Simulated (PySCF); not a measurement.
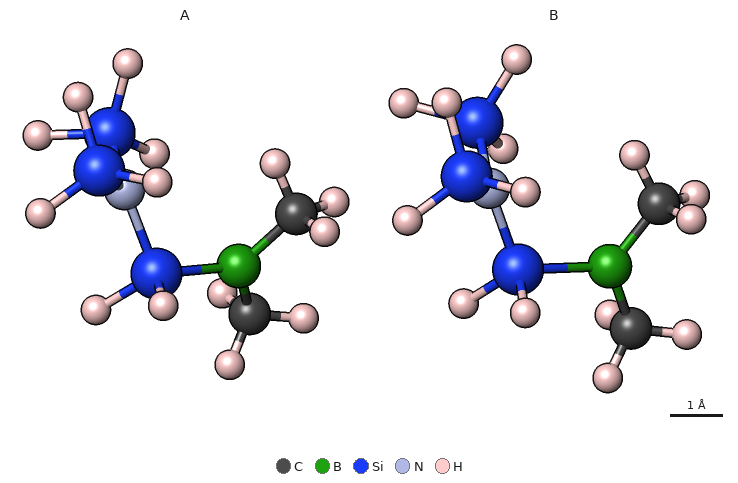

Two geometries of C2H14BNSi3, drawn at one scale. One is the start of a relaxation, the other its converged end. A ball-and-stick model, seen from a free direction.

These are results of PBE0-D3(BJ)/def2-SVP geometry optimisation, gas phase in PySCF, not measurements. 

Question: Which of the two is the end point?

Answer: Structure B is the relaxed one. The start comes from GFN2-xTB. Its atoms were then displaced at random by about 0.01 Å. The energy falls by 33.0 kJ/mol in 14 geometry steps. The atom that moves furthest after the best rigid fit is an H atom (0.75 Å). By element the largest moves are H 0.75 Å, C 0.45 Å, Si 0.25 Å, B 0.09 Å, N 0.09 Å. Among the contacts that change: B–Si 1.929 → 2.031 Å, C–H 1.073 → 1.111 Å, H–Si 1.463 → 1.496 Å, N–Si 1.793 → 1.771 Å. Bond angles that change, for instance: B–Si–H 117.1° → 108.9°, B–C–H 110.6° → 103.7°, B–Si–H 118.9° → 112.1°. Among other motions, groups turn about B–Si by about 25°.

The PBE0-D3(BJ)/def2-SVP geometry optimisation behind this (21 atoms in its input) took 5.3 min of wall time on one thread of Arm Neoverse V1, with a peak memory of 0.93 GiB. The host was shared, so the time is rough.
